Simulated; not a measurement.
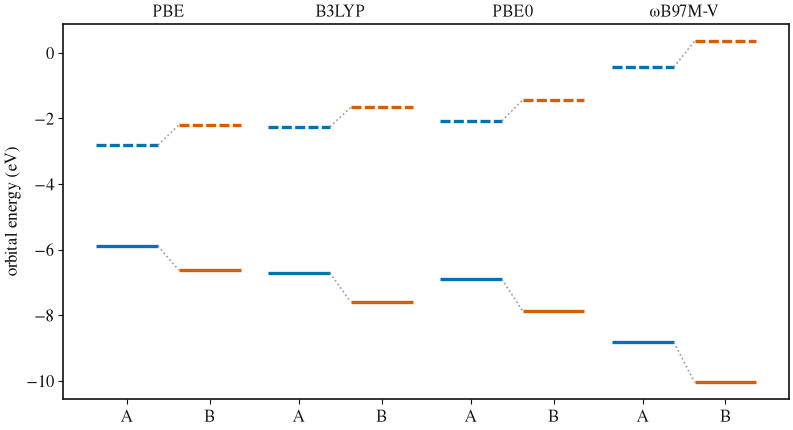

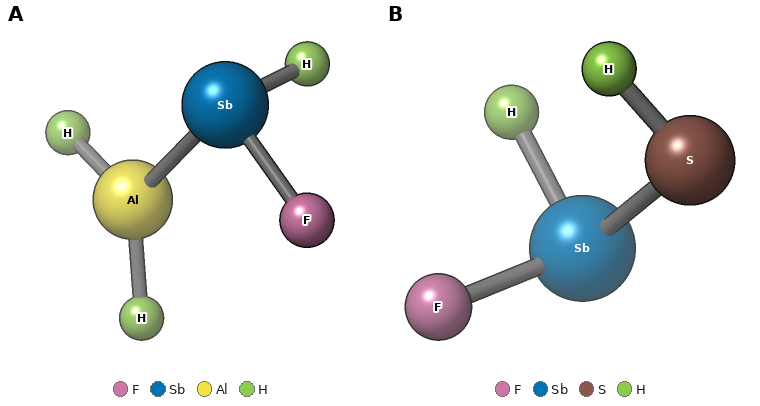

One change: A, AlSbH₃F (SMILES [F][SbH][AlH2]), becomes B, SbH₂SF (SMILES [F][SbH][SH]). AlH₂ on Sb is replaced by SH. HOMO (solid) and LUMO (dashed) computed in def2-TZVPP at PBE0-D4/def2-TZVP geometries, both minima by their frequencies, gas phase. Empty levels above zero depend strongly on the basis.

### What does the change do to HOMO and LUMO?

PBE: the HOMO falls by 0.74 eV, the LUMO rises by 0.61 eV, and the separation goes from 3.07 to 4.43 eV. B3LYP: the HOMO falls by 0.89 eV, the LUMO rises by 0.59 eV, and the separation goes from 4.46 to 5.93 eV. PBE0: the HOMO falls by 0.96 eV, the LUMO rises by 0.64 eV, and the separation goes from 4.83 to 6.43 eV. ωB97M-V: the HOMO falls by 1.22 eV, the LUMO rises by 0.79 eV, and the separation goes from 8.39 to 10.40 eV.

### Do the functionals agree on the effect?

They agree on the direction for both levels; the HOMO shift lies between −1.22 and −0.74 eV and the LUMO shift between 0.59 and 0.79 eV, while the separations themselves differ by up to 6.0 eV between functionals.

Caveats: core potentials past krypton; spin-orbit coupling is left out, and with Sb it can shift these values.
